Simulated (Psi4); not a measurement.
# SiHF (SMILES F[SiH]): TPSS/def2-TZVPPD

Aim: the vertical ionisation energy of SiHF at TPSS/def2-TZVPPD, from 2 runs. 

Program for the calculation: Psi4 1.11.

2 further runs of the same task are left out: 2 set aside as unsound or not needed.

## 1. Starting point

SiHF has 3 atoms, charge 0, and is taken as a singlet. As SMILES, `F[SiH]`. Geometry: relaxed at PBE0-D4/def2-TZVP.

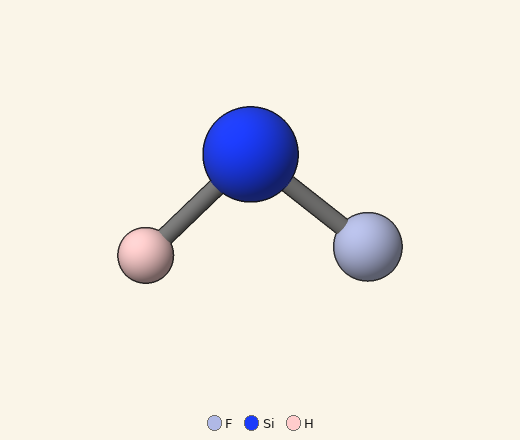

Viewed from a chosen angle; fluorine light blue, silicon blue, hydrogen pink.

## 2. The energy at TPSS/def2-TZVPPD

fhsi.json reads:

```json
{
  "schema_name": "qcschema_input",
  "schema_version": 1,
  "molecule": {
    "schema_name": "qcschema_molecule",
    "schema_version": 2,
    "symbols": ["F", "Si", "H"],
    "geometry": [-2.06017942, 0.04610932, -1.13818204, 0.35300084, 1.18939362, 0.3284344, 1.68639159, -1.35795719, 0.78480326],
    "molecular_charge": 0,
    "molecular_multiplicity": 1,
    "fix_symmetry": "c1"
  },
  "driver": "energy",
  "model": {
    "method": "tpss",
    "basis": "def2-TZVPPD"
  },
  "keywords": {
    "puream": true,
    "e_convergence": 1e-09,
    "d_convergence": 1e-08,
    "scf_type": "pk",
    "dft_radial_points": 99,
    "dft_spherical_points": 590,
    "scf_properties": ["QUADRUPOLE", "LOWDIN_CHARGES", "MAYER_INDICES"]
  }
}
```

Launch:

```sh
$ psi4 --qcschema fhsi.json -n 1 --memory 2200MB
```

stdout:

```text
[...]
  Running in c1 symmetry.
[...]
  Nuclear repulsion =   48.194575458699951
[...]
  Multiplicity = 1
[...]
  Nalpha       = 12
  Nbeta        = 12
[...]
    Number of basis functions: 105
[...]
   @RKS iter   1:  -389.93844676631602   -3.36722e-01   4.80128e-03 ADIIS/DIIS
[...]
   @RKS iter  10:  -390.01355484241913   -1.39835e-11   4.92837e-09 DIIS
[...]
    Orbital Energies [Eh]
    ---------------------
    Doubly Occupied:
       1A    -65.725800     2A    -24.418856     3A     -5.154959
       4A     -3.534835     5A     -3.529374     6A     -3.523237
       7A     -1.122894     8A     -0.497874     9A     -0.405725
      10A     -0.401413    11A     -0.367926    12A     -0.222198
[...]
  @RKS Final Energy:  -390.01355484241913
   => Energetics <=
    Nuclear Repulsion Energy =             48.1945754586999513
    One-Electron Energy =                -636.9557263066660653
    Two-Electron Energy =                 230.5038628018783697
    DFT Exchange-Correlation Energy =     -31.7562667963314276
    Empirical Dispersion Energy =           0.0000000000000000
    VV10 Nonlocal Energy =                  0.0000000000000000
    Total Energy =                       -390.0135548424191256
[...]
 Multipole Moments:
 ------------------------------------------------------------------------------------
     Multipole            Electronic (a.u.)      Nuclear  (a.u.)        Total (a.u.)
 ------------------------------------------------------------------------------------
 L = 1.  Multiply by 2.5417464519 to convert [e a0] to [Debye]
 Dipole X            :         -1.7793547            2.1060013            0.3266466
 Dipole Y            :          0.7290278           -0.6919729            0.0370548
 Dipole Z            :          0.0000001            0.0000000            0.0000001
 Magnitude           :                                                    0.3287417
 L = 2.  Multiply by 1.3450342976 to convert [e a0^2] to [Debye ang]
 Quadrupole XX       :        -64.3775939           49.7515904          -14.6260035
 Quadrupole XY       :        -12.9509704           12.6580157           -0.2929547
[...]
```

The result, in JSON:

```text
{
 "driver": "energy",
 "model": {
  "method": "tpss",
  "basis": "def2-TZVPPD"
 },
 "success": true,
 "return_result": -390.0135548424191,
 "properties": {
  "calcinfo_nbasis": 105,
  "calcinfo_nmo": 105,
  "calcinfo_nalpha": 12,
  "calcinfo_nbeta": 12,
  "calcinfo_natom": 3,
  "nuclear_repulsion_energy": 48.19457545869995,
  "return_energy": -390.0135548424191,
  "scf_one_electron_energy": -636.9557263066661,
  "scf_two_electron_energy": 230.50386280187837,
  "scf_xc_energy": -31.756266796331428,
  "scf_dipole_moment": [0.3266466485174049, 0.03705483779879959, 1.0877141521204002e-07],
  "scf_total_energy": -390.0135548424191,
  "scf_iterations": 10
 }
}
```

Wall time 36 s (1 thread of Intel Xeon Platinum 8175M at 2.50GHz (Skylake/Cascade Lake), shared host); peak memory 1 GiB.

## 3. The doublet cation

job.py reads:

```python
import psi4

psi4.set_memory(2200000000)
psi4.set_num_threads(1)
psi4.core.set_output_file('psi4.out', False)

m = psi4.geometry("""
1 2
F     -1.090200     0.024400    -0.602300
Si     0.186800     0.629400     0.173800
H      0.892400    -0.718600     0.415300
symmetry c1
no_reorient
no_com
""")

psi4.set_options({
    'basis': 'def2-TZVPPD',
    'reference': 'uks',
    'puream': True,
    'e_convergence': 1e-09,
    'd_convergence': 1e-08,
    'scf_type': 'pk',
    'dft_radial_points': 99,
    'dft_spherical_points': 590,
    'maxiter': 100,
})

e_tot = psi4.energy("tpss", molecule=m)
print(f'tpss energy: {e_tot:.10f} Eh')
```

Launch:

```sh
$ python job.py
```

psi4.out:

```text
[...]
  Running in c1 symmetry.
[...]
  Nuclear repulsion =   48.194575348987868
[...]
  Multiplicity = 2
[...]
  Nalpha       = 12
  Nbeta        = 11
[...]
    Number of basis functions: 105
[...]
   @UKS iter   1:  -389.60030292857198    1.42177e-03   4.31427e-03 DIIS/ADIIS
[...]
   @UKS iter  12:  -389.66515190331029   -4.09273e-12   6.99800e-09 DIIS
[...]
   @S^2 Observed:                7.582954692E-01
[...]
    Orbital Energies [Eh]
    ---------------------
    Alpha Occupied:
       1A    -66.078537     2A    -24.700202     3A     -5.502100
       4A     -3.881801     5A     -3.875729     6A     -3.873704
       7A     -1.395124     8A     -0.788733     9A     -0.692267
      10A     -0.664408    11A     -0.654880    12A     -0.553078
    Alpha Virtual:
      13A     -0.412671    14A     -0.302781    15A     -0.228150
      16A     -0.159359    17A     -0.151556    18A     -0.112636
      19A     -0.099349    20A     -0.092940    21A     -0.080116
      22A     -0.069935    23A     -0.042491    24A     -0.019103
      25A      0.010304    26A      0.031176    27A      0.031862
[...]
  @UKS Final Energy:  -389.66515190331029
   => Energetics <=
    Nuclear Repulsion Energy =             48.1945753489878683
    One-Electron Energy =                -629.5887060620804050
    Two-Electron Energy =                 223.1878376420067411
    DFT Exchange-Correlation Energy =     -31.4588588322245322
    Empirical Dispersion Energy =           0.0000000000000000
    VV10 Nonlocal Energy =                  0.0000000000000000
    Total Energy =                       -389.6651519033102886
[...]
 Multipole Moments:
 ------------------------------------------------------------------------------------
     Multipole            Electronic (a.u.)      Nuclear  (a.u.)        Total (a.u.)
 ------------------------------------------------------------------------------------
 L = 1.  Multiply by 2.5417464519 to convert [e a0] to [Debye]
 Dipole X            :         12.6527642          -11.9132114            0.7395527
 Dipole Y            :        -14.5563338           15.7085374            1.1522036
 Dipole Z            :          5.3995816           -4.8607535            0.5388281
 Magnitude           :                                                    1.4713419
[...]
```

Standard output:

```text
tpss energy: -389.6651519033 Eh
```

Run time: 66 s. Hardware: 1 thread of Intel Xeon Platinum 8175M at 2.50GHz (Skylake/Cascade Lake), shared host; peak memory 1 GiB.

## 4. Outcome

At TPSS/def2-TZVPPD:

| quantity | value |
| --- | --- |
| singlet SiHF: total energy | -390.01355 Eh |
| singlet SiHF: dipole moment | 0.84 D |
| singlet SiHF: HOMO energy | -6.05 eV |
| singlet SiHF: LUMO energy | -3.48 eV |
| singlet SiHF: HOMO–LUMO gap | 2.57 eV |
| doublet cation: total energy | -389.66515 Eh |
| doublet cation: HOMO energy (highest over α and β) | -15.05 eV |
| doublet cation: LUMO energy (lowest over α and β) | -12.83 eV |
| doublet cation: ⟨S²⟩ | 0.758 |
| vertical ionisation energy (to the doublet cation) | 9.481 eV |

In words: The vertical ionisation energy comes to 9.48 eV (219 kcal/mol). −ε(HOMO) before ionisation, 6.05 eV, is 3.43 eV below this ionisation energy.
